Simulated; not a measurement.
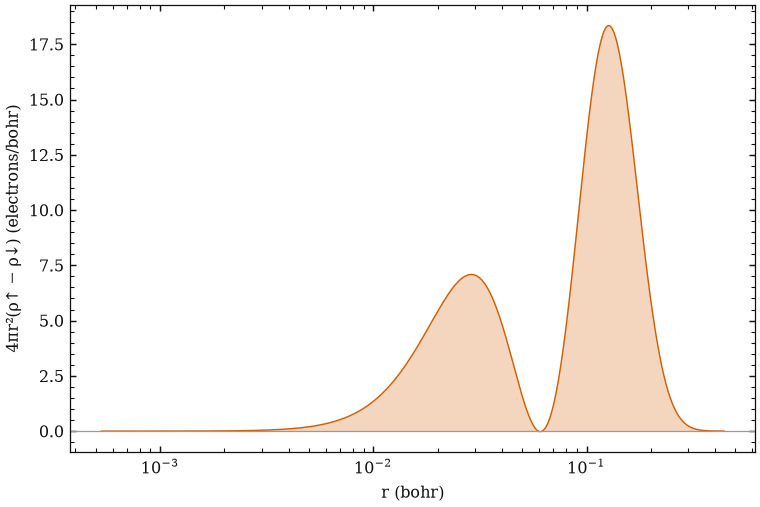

The americium ion Am⁷⁹⁺ in the configuration [Ne] 3s2 3p4 (high spin). Level of theory: scalar-relativistic Kohn-Sham, BLYP, spin-polarised, spherical densities, finite nucleus. Computed with the in-house radial solver.

The plot shows the radial spin density.

**What does the plot show?**

The curve integrates to 2 unpaired electrons, held by 3p (+2). Its largest value, 18.3 electrons/bohr, lies near r = 0.13 bohr. Regions of the opposite sign are negligible.

Time and hardware: the run behind this took 0.14 s on one thread (processor not recorded).
